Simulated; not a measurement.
# A low-energy model for KOsF3 (cubic perovskite) (Pm-3m): bands, U and J

Wanted: the parameters of a Hubbard-Kanamori model for KOsF3 (cubic perovskite) (Pm-3m).

Program: an electronic-structure code. Level of theory: non-magnetic PBE, then constrained RPA, plane waves, PAW. Results are calculated unless marked as measured.

The structure was built from a prototype and need not be the compound's stable phase.

### 1. Set-up

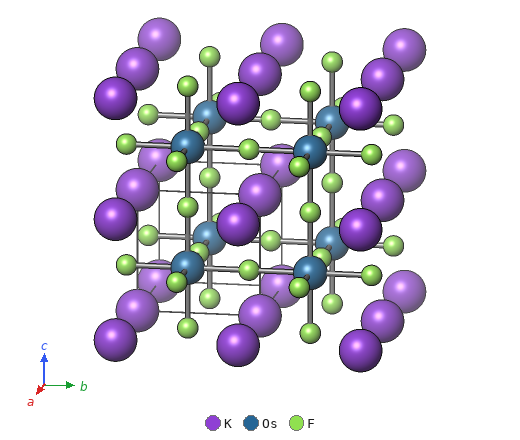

The starting structure, seen slightly off an axis (potassium purple, osmium blue, fluorine green). 2×2×2 cells are drawn. Some periodic images of atoms are drawn too.

The structure was relaxed with PBE. The structure type comes from a generator and need not be one that this composition takes. The structure was generated from a model, not taken from a measurement. The runs that relaxed it are not among those shown. The program's search for lower electronic states was switched off, so nothing shows that the state found is the lowest. Spin-orbit coupling is left out unless a step names it. The default PAW set here is soft_2. Its files were made with PBE.

### 2. PBE bands and orbital weights

This step: DFT, PBE, plane waves, PAW.

The input, input.yaml:

```yaml
crystal:
  lattice:
    - [0.0, -4.26574231, 0.0]
    - [0.0, 0.0, 4.26574231]
    - [-4.26574231, 0.0, 0.0]
  atoms:
    - { symbol: K, position: [0.0, 0.0, 0.0] }
    - { symbol: Os, position: [0.5, 0.5, 0.5] }
    - { symbol: F, position: [0.5, 0.5, 0.0] }
    - { symbol: F, position: [0.5, 0.0, 0.5] }
    - { symbol: F, position: [0.0, 0.5, 0.5] }
kpoints:
  mp_grid: { grid: [8, 8, 8] }
  band_path:
    path:
      - [[0.0, 0.0, 0.0], [0.0, 0.5, 0.0], [0.5, 0.5, 0.0], [0.0, 0.0, 0.0], [0.5, 0.5, 0.5], [0.0, 0.5, 0.0]]
      - [[0.5, 0.5, 0.5], [0.5, 0.5, 0.0]]
    npoints: 10
hamiltonian:
  xc: pbe
scf:
  occupations: { method: gaussian, width: 0.08 }
  n_extra_bands: 19
  max_iter: 150
  lower_state_search: "off"
output:
  eigenvalues: true
  forces: true
  stress: true
  fatbands: true
  write_density: true
  write_potential: true
  elf: true
  volumetric_format: npy
```

Run with:

```bash
> dft run input.yaml --threads 4 --pin off --max-ram 9216MiB --backend cpu --events-out ev --progress --plain --runs-dir out
```

Numbers of over 12 decimals in the logs are rounded to 6 here.

What it wrote:

```text
scf.n_extra_bands = 19 over 23 filled bands (N_el = 46.0): the run solves 42 bands
Engine: dft, aarch64-unknown-linux-gnu
Pseudopotentials: kind: paw
Pseudopotential: K, paw, valence charge 9, recommended cutoff 420 eV (normal), K.paw
Pseudopotential: Os, paw, valence charge 16, recommended cutoff 420 eV (normal), Os.paw
Pseudopotential: F, paw, valence charge 7, recommended cutoff 420 eV (normal), F.paw
Functional definition: PBE
  parameter kappa = 0.804
  parameter beta = 0.066725
  exchange = pbe_x(kappa = kappa, mu = beta*pi^2/3)
  correlation = pbe_c(beta = beta)
Crystal: 5 atoms, lattice volume = 77.622 Å³
Basis set: ecut = 420 eV, 1503 PW (Γ), exchange–correlation on 60×60×60 points (8 copies of the dense FFT grid, shifted against one another)
Bands: 42, of which v1, the nominal top of the filled ones, is band 23 counted from 1 (22 counted from 0)
Symmetry: 48 space group operations
Space group: Pm-3m (ITA 221), of the structure as read, at distance tolerance 4.3e-5 Å
k-points: 35 of 512
Non-local potential: K, projectors of the file, l = 0: 3, l = 1: 2, l = 2: 2
Non-local potential: Os, projectors of the file, l = 0: 3, l = 1: 2, l = 2: 2, l = 3: 1
Non-local potential: F, projectors of the file, l = 0: 2, l = 1: 2, l = 2: 1
PAW form: soft (Blöchl's): semilocal exchange-correlation on the pseudo side does not see the compensation charge
PAW one-centre angular grid: K, 110 points (default); XC on 64 Gauss nodes
PAW one-centre angular grid: Os, 590 points (default); XC on 64 Gauss nodes
PAW one-centre angular grid: F, 110 points (default); XC on 64 Gauss nodes
Initial density: superposition of atomic densities (neutral atoms: chi_scale 0, normalization atom), corrected by the library's trained network
Initial wavefunctions: pseudopotential atomic-orbital guess
Functional: x = pbe(κ = 0.804, μ = 0.219515), c = pbe(β = 0.066725)
SCF iter   1: F=—  HF=-15345.232308 eV  |F-HF|=—  |Δ(HF+E_count)|=         —  Δρ=9.46e-3  dr2=2.14e-2  ethr=1.77e-3  ⟨swp⟩=5.3  Hψ=6312  notcnv=0  defer=237
preconditioner: auto → LDOS  [metal: Δε(μ)=0.064 eV  Ē_g=19.686 eV  σ=0.080 eV  W_gap=0.42  n_scr=18 (ndim 8)  ℏωp=25.3 eV  f_vac=0.081  D(μ)=2.88/eV (n_scr^D=26)  β→1.0]
SCF iter   2: F=—  HF=-15345.233848 eV  |F-HF|=—  |Δ(HF+E_count)|=   1.54e-3  Δρ=2.55e-3  dr2=4.14e-3  ethr=4.66e-5  ⟨swp⟩=2.1  Hψ=2256  notcnv=0  defer=312
SCF iter   3: F=—  HF=-15345.232724 eV  |F-HF|=—  |Δ(HF+E_count)|=   1.12e-3  Δρ=1.39e-3  dr2=9.83e-4  ethr=8.99e-6  ⟨swp⟩=2.0  Hψ=1747  notcnv=0  defer=312
SCF iter   4: F=—  HF=-15345.232526 eV  |F-HF|=—  |Δ(HF+E_count)|=   1.99e-4  Δρ=5.17e-4  dr2=1.73e-4  ethr=2.14e-6  ⟨swp⟩=2.6  Hψ=1546  notcnv=0  defer=312
SCF iter   5: F=—  HF=-15345.232484 eV  |F-HF|=—  |Δ(HF+E_count)|=   4.10e-5  Δρ=1.10e-4  dr2=8.91e-6  ethr=3.75e-7  ⟨swp⟩=2.1  Hψ=1472  notcnv=0  defer=312
SCF iter   6: F=—  HF=-15345.232177 eV  |F-HF|=—  |Δ(HF+E_count)|=   3.07e-4  Δρ=4.14e-5  dr2=3.81e-7  ethr=1.94e-8  ⟨swp⟩=2.0  Hψ=1890  notcnv=0  defer=312
SCF iter   7: F=-15345.232177 eV  HF=-15345.232177 eV  |F-HF|=2.67e-8  |Δ(HF+E_count)|=   4.75e-8  Δρ=1.68e-5  dr2=4.60e-8  ethr=2.17e-10  ⟨swp⟩=15.0  Hψ=10352  notcnv=0
SCF 1 converged in 7 iterations: F = -15345.232177 eV  dr2 = 4.60e-8
  greatest PAW one-centre occupation: 1.000 electrons in one spin orbital (limit 2), on the Os atom at site 1 (counted from 0), in its partial waves of l = 0
NSCF: frozen V_eff on 62 k-points
SCF converged after 7 iterations
Free energy (F): -15345.232177 eV
Harris-Foulkes:  -15345.232177 eV  (|F-HF|=2.67e-8)
Internal energy: -15345.222349 eV  (E = F + TS)
E sigma→0 (E₀):  -15345.227263 eV
Entropy (-TS):   -0.009828 eV (-1.966 meV/atom)
Fermi energy:    9.192255 eV
--- Per-component energies (eV) ---
  E_band       = -459.988702
  E_kinetic    = 1443.040760
  E_local      = -4069.894862  (includes V_loc(G=0)·N_el)
  E_nonlocal   = 230.678744
  E_hartree    = 1563.105044
  E_xc         = -639.305725
  E_vxc        = -752.793315  (∫ρ·V_xc dr)
  E_paw        = -10395.714260  (= ΣΔE_a)
  E_vpaw       = -437.236787  (= ΣTr[D̂ρ^β])
  E_aug_tail   = 0.005918  (compensation charges beyond the density's cutoff)
  E_ewald      = -3477.137968
  E_smearing   = -0.009828  (= −TS)
  E_closure    = 0.000000  (closes the sum)
  Σ components = -15345.232177   (vs F -15345.232177, Δ=0.00e0)
--- Forces (eV/Å), atoms counted from 1 ---
  atom   1  K      0.00000000    -0.00000000     0.00000000
  atom   2  Os    -0.00000000     0.00000000    -0.00000000
  atom   3  F     -0.00000000    -0.00000000     0.00000000
  atom   4  F     -0.00000000     0.00000000    -0.00000000
  atom   5  F     -0.00000000     0.00000000     0.00000000
  max |Σ_I F_I| component: 1.37e-28 eV/Å
--- Stress (GPa, compression-positive) ---
       -0.011000      -0.000000       0.000000
       -0.000000      -0.011000       0.000000
       -0.000000       0.000000      -0.011000
  P = ⅓ Tr σ = -0.0110 GPa (-0.110 kbar)
--- Band table (eV; the first three rows and the last of 35) ---
  k-point 0: bands = [... 19 lower, 2.9314, 7.5854, 7.5854, 7.5854, 9.0926, 9.0926, 9.3172, 13.8155, ... 15 higher]
  k-point 1: bands = [... 19 lower, 2.9147, 7.5941, 7.7305, 7.7305, 9.0987, 9.2864, 9.6916, 13.9058, ... 15 higher]
  k-point 2: bands = [... 19 lower, 2.8933, 7.6155, 8.0741, 8.0741, 9.1127, 9.5398, 10.7534, 14.0343, ... 15 higher]
  k-point 34: bands = [... 19 lower, 3.3764, 9.2485, 9.2485, 9.2485, 12.3782, 12.3782, 13.6889, 13.6889, ... 15 higher]
```

It took 6.3 s on 4 threads of Arm Neoverse N1, shared host; peak memory 0.44 GiB.

Reading the cycles: dr2 is the Hartree energy of the density residual (eV), the measure of convergence; HF is the Harris–Foulkes estimate of the energy, which meets the free energy F at convergence.

Numbers from this step:

- pressure: -0.01100 GPa

Electronic bands along the path, in eV, zero at the Fermi level:

```
    point  band 20  band 21  band 22  band 23  band 24  band 25  band 26  band 27
        Γ    -6.26    -1.61    -1.61    -1.61    -0.10    -0.10     0.12     4.62
        X    -6.33    -1.55    -0.64    -0.64    -0.06     0.69     3.55     4.02
        M    -5.83    -0.63    -0.63     0.03     0.28     3.18     4.47     5.57
        Γ    -6.26    -1.61    -1.61    -1.61    -0.10    -0.10     0.12     4.62
        R    -5.82     0.06     0.06     0.06     3.19     3.19     4.50     4.50
        X    -6.33    -1.55    -0.64    -0.64    -0.06     0.69     3.55     4.02
jump to R    -5.82     0.06     0.06     0.06     3.19     3.19     4.50     4.50
        M    -5.83    -0.63    -0.63     0.03     0.28     3.18     4.47     5.57
```

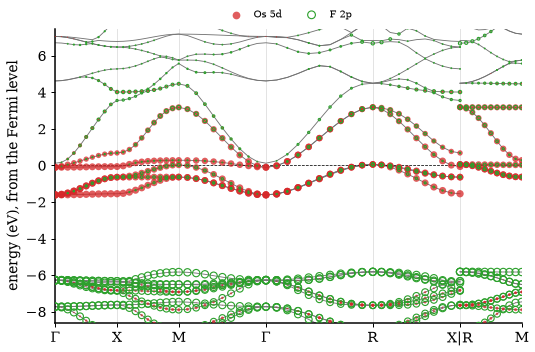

Electronic bands along the path; dots are coloured as in the legend, and their area grows with the weight.

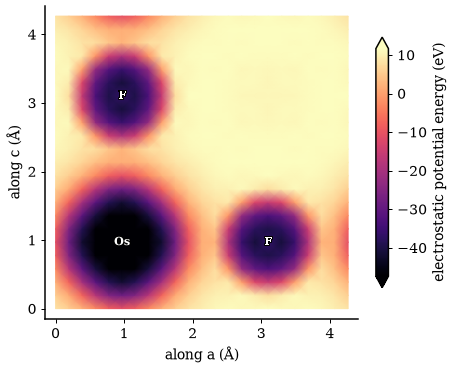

Electrostatic potential energy in the ac plane at fractional y = 0.500, with atoms of Os and F within 0.2 Å of it. With pseudopotentials it is smooth inside the atoms' cores, unlike the true potential. The map starts off the cell's origin, so that atoms lie inside it.

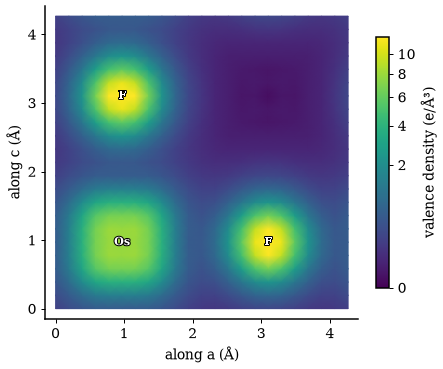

Valence density in the ac plane at fractional y = 0.500, with atoms of Os and F within 0.2 Å of it. It is the smooth field of the valence electrons, not physical close to the nuclei. The map starts off the cell's origin, so that atoms lie inside it. The colour scale is stretched toward low values.

### 3. Constrained RPA: Os d, bands v3 to c2, 4×4×4 mesh, medium accuracy

Constrained RPA screens the interaction with every transition except those inside the target bands, which a later many-body model would treat itself.

This step: constrained RPA on PBE, plane waves, PAW.

input.yaml, the sections that differ from step 2:

```yaml
kpoints:
  mp_grid: { grid: [8, 8, 8] }
output:
  crpa:
    kmesh: [4, 4, 4]
    target_bands: [v3, c2]
    projections: [{ species: Os, l: d, shell: 5 }]
  local_orbitals:
    kmesh: [8, 8, 8]
    orbitals: [{ species: Os, l: d, shell: 5 }]
    window: { bands: [v3, c2] }
    seedname: lo
# crystal, hamiltonian, scf: as in step 2
```

What it wrote:

```text
[...]
Crystal: 5 atoms, lattice volume = 77.622 Å³
Basis set: ecut = 420 eV, 1503 PW (Γ)
Bands: 42, of which v1, the nominal top of the filled ones, is band 23 counted from 1 (22 counted from 0)
Symmetry: 48 space group operations
[...]
k-points: 35 of 512
[...]
SCF iter   1: F=—  HF=-15345.232350 eV  |F-HF|=—  |Δ(HF+E_count)|=         —  Δρ=9.46e-3  dr2=2.14e-2  ethr=1.77e-3  ⟨swp⟩=5.3  Hψ=6312  notcnv=0  defer=237
[...]
SCF iter   6: F=-15345.232506 eV  HF=-15345.232506 eV  |F-HF|=3.47e-8  |Δ(HF+E_count)|=   2.03e-6  Δρ=8.56e-6  dr2=4.83e-8  ethr=2.17e-10  ⟨swp⟩=10.0  Hψ=7386  notcnv=0
SCF 1 converged in 6 iterations: F = -15345.232506 eV  dr2 = 4.83e-8
[...]
NSCF: frozen V_eff on 38 k-points
[...]
cRPA screening: q 1/64
cRPA screening: q 2/64
cRPA screening: q 8/64 (q-point 3)
cRPA screening: q 11/64 (q-point 6)
cRPA screening: q 23/64 (q-point 7)
cRPA screening: q 35/64 (q-point 11)
cRPA screening: q 38/64 (q-point 22)
cRPA screening: q 46/64 (q-point 23)
cRPA screening: q 58/64 (q-point 27)
cRPA screening: q 64/64 (q-point 43)
SCF converged after 6 iterations
Free energy (F): -15345.232506 eV
[...]
Internal energy: -15345.222634 eV  (E = F + TS)
E sigma→0 (E₀):  -15345.227570 eV
Entropy (-TS):   -0.009872 eV (-1.974 meV/atom)
Fermi energy:    9.191928 eV
[...]
--- Band table (eV; the first three rows and the last of 35) ---
  k-point 0: bands = [... 19 lower, 2.9314, 7.5855, 7.5855, 7.5855, 9.0917, 9.0917, 9.3172, 13.8155, ... 15 higher]
  k-point 1: bands = [... 19 lower, 2.9146, 7.5942, 7.7306, 7.7306, 9.0977, 9.2857, 9.6913, 13.9058, ... 15 higher]
  k-point 2: bands = [... 19 lower, 2.8933, 7.6156, 8.0741, 8.0741, 9.1117, 9.5393, 10.7529, 14.0342, ... 15 higher]
  k-point 34: bands = [... 19 lower, 3.3763, 9.2486, 9.2486, 9.2486, 12.3769, 12.3769, 13.6890, 13.6890, ... 15 higher]
--- cRPA (band scheme, projected local orbitals): target bands 21..25 (1-based), 5 Wannier function(s), 4×4×4 mesh, 50 bands' worth read of 55 solved, ecut_chi 136.0 eV, v(q+G=0) probe_charge, pair densities all_electron ---
  bands read: the sum over 50 bands ends inside a degenerate multiplet in 7 slots, whose members it reads at an even weight; the widest, k=42: bands 49 to 51 (counted from 1) at 2/3 each
  χ-basis size per q: N_G = 257..288
  window electrons = 6.0000, filled by tetrahedron_uncorrected; constrained ε̄⁻¹(q = 0, 0) head = 0.367100; min gauge Gram eig = 0.5160
  Kanamori averages over each shell's own Wannier functions (sites counted from 0, functions from 1):
    Site 1, 5D, 5 of 5 d orbitals (Wannier functions 1, 2, 3, 4, 5; wannier90's mr 1, 2, 3, 4, 5):
      screened: U = 4.8960 eV, U' = 4.1638 eV, J = 0.3347 eV
      screened d-shell averages: U_bar = F0 = 4.3103 eV, J_bar = 0.4812 eV
      screened, to within: U = 8.0e-3 eV, U' = 8.0e-3 eV, J = 6.1e-4 eV
      screened d-shell averages, to within: U_bar = 6.8e-3 eV, J_bar = 9.2e-4 eV
      bare: V = 12.7105 eV, V' = 11.7223 eV, J = 0.4648 eV
      bare d-shell averages: V_bar = F0 = 11.9199 eV, J_bar = 0.6624 eV
  Hermiticity witness max|P − P†| over intra, direct and exchange elements: 5.33e-15 eV (screened), 4.61e-19 eV (bare)
  Reality witness max|Im| over intra, direct and exchange elements: 1.07e-17 eV (screened), 3.23e-17 eV (bare)
```

Wall time 2.3 min (4 threads); peak memory 0.62 GiB.

Numbers from this step:

```yaml
u: 4.896 eV
u_prime_inter_orbital: 4.164 eV
j: 0.3347 eV
bare_v: 12.71 eV
bare_j: 0.4648 eV
stated_bound_on_u: 0.007920 eV
u_over_bare_v: 0.3852
electrons_in_the_window: 6.000
head_of_the_constrained_inverse_dielectric_matrix: 0.3671
least_eigenvalue_of_the_projection_s_overlap: 0.5160
target_functions: 5
bands_in_the_sums: 50
r_m_s_miss_of_the_model_bands: 0.002413 eV
width_of_the_target_bands: 4.793 eV
weight_of_the_projected_orbitals_in_the_window: 0.8376
```

On the Os d shell, screening brings the on-site interaction from 12.7 eV down to U = 4.90 eV.

Kanamori averages over each shell's functions. Crpa shells, by row:

```
site  element  shell  orbitals  U (eV)  U' (eV)  J (eV)  bare V (eV)  bare V' (eV)  bare J (eV)  bound on U (eV)
   2       Os     5D         5   4.896    4.164  0.3347        12.71         11.72       0.4648          0.00792
```

Density-density elements U_iijj, eV. U matrix, by row:

```
   orbital  Os2 dz2  Os2 dxz  Os2 dyz  Os2 dx2-y2  Os2 dxy
   Os2 dz2    4.453     4.22     4.22       3.689    3.968
   Os2 dxz     4.22    5.191    4.377       4.052    4.377
   Os2 dyz     4.22    4.377    5.191       4.052    4.377
Os2 dx2-y2    3.689    4.052    4.052       4.453    4.305
   Os2 dxy    3.968    4.377    4.377       4.305    5.191
```

Exchange elements U_ijji, eV. J matrix, by row:

```
   orbital  Os2 dz2  Os2 dxz  Os2 dyz  Os2 dx2-y2  Os2 dxy
   Os2 dz2        -    0.271    0.271       0.382    0.372
   Os2 dxz    0.271        -     0.38       0.338     0.38
   Os2 dyz    0.271     0.38        -       0.338     0.38
Os2 dx2-y2    0.382    0.338    0.338           -    0.237
   Os2 dxy    0.372     0.38     0.38       0.237        -
```

Projected local orbitals of the target window. The electronic bands at the labelled points (eV, zero at the Fermi level; # counts the bands kept):

```
    point     #1     #2     #3     #4     #5
        Γ  -1.61  -1.61  -1.61  -0.10  -0.10
        X  -1.55  -0.64  -0.64  -0.06   0.69
        M  -0.63  -0.63   0.03   0.28   3.18
        Γ  -1.61  -1.61  -1.61  -0.10  -0.10
        R   0.06   0.06   0.06   3.19   3.19
        X  -1.55  -0.64  -0.64  -0.06   0.69
jump to R   0.06   0.06   0.06   3.19   3.19
        M  -0.63  -0.63   0.03   0.28   3.18
```

The same for Kohn-Sham, solved directly:

```
point     #1     #2     #3     #4     #5
    Γ  -1.61  -1.61  -1.61  -0.10  -0.10
    X  -1.55  -0.64  -0.64  -0.06   0.69
    M  -0.63  -0.63   0.03   0.28   3.18
    Γ  -1.61  -1.61  -1.61  -0.10  -0.10
    R   0.06   0.06   0.06   3.19   3.19
    X  -1.55  -0.64  -0.64  -0.06   0.69
    R   0.06   0.06   0.06   3.19   3.19
    M  -0.63  -0.63   0.03   0.28   3.18
```

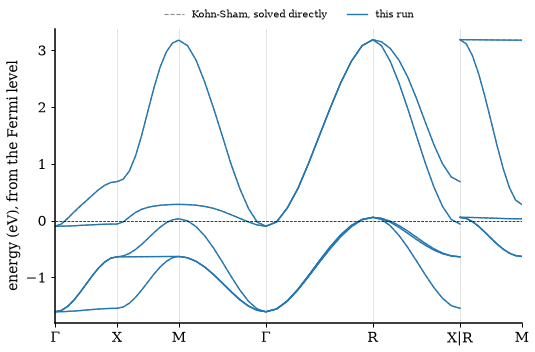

Electronic bands along the path; dashed: Kohn-Sham, solved directly.

Onsite levels, by row:

```
   orbital  level less Fermi level (eV)
   Os2 dz2                        1.272
   Os2 dxz                      -0.7075
   Os2 dyz                      -0.7075
Os2 dx2-y2                        1.272
   Os2 dxy                      -0.7075
```

Largest distinct elements between sites. Hoppings, by row:

```
      from          to     cell  distance (Å)   t (eV)
   Os2 dz2     Os2 dz2   0 -1 0         4.266  -0.5093
Os2 dx2-y2  Os2 dx2-y2   0 0 -1         4.266  -0.3959
   Os2 dxz     Os2 dxz    0 1 0         4.266  -0.1995
   Os2 dz2  Os2 dx2-y2    0 0 1         4.266   0.1963
   Os2 dz2     Os2 dz2    1 0 0         4.266  -0.1693
Os2 dx2-y2  Os2 dx2-y2  -1 0 -1         6.033   0.1097
   Os2 dz2     Os2 dz2    1 1 0         6.033   0.0714
Os2 dx2-y2     Os2 dz2    1 1 0         6.033   0.0663
   Os2 dz2     Os2 dz2   0 -2 0         8.531  -0.0582
Os2 dx2-y2  Os2 dx2-y2   0 -1 0         4.266   -0.056
   Os2 dz2     Os2 dz2    1 0 1         6.033  -0.0435
Os2 dx2-y2  Os2 dx2-y2    2 0 0         8.531  -0.0429
```

(Continued in part 2 of 2.)

[Paths, hosts, dates, memory and timing lines, banners, echoed tables and standing remarks are left out of the program output.]

[Logs are printed without paths, hosts, clocks, repeated set-up lines and the standing remarks that a program may print on its own settings, such as how far it seeks lower states.]

[Runs of the session that timed out or met a known fault of the program may be left out.]

[Hosts, paths, dates, database ids (printed as entryN), source tags and the programs' standing remarks are cut or masked in the printed files.]
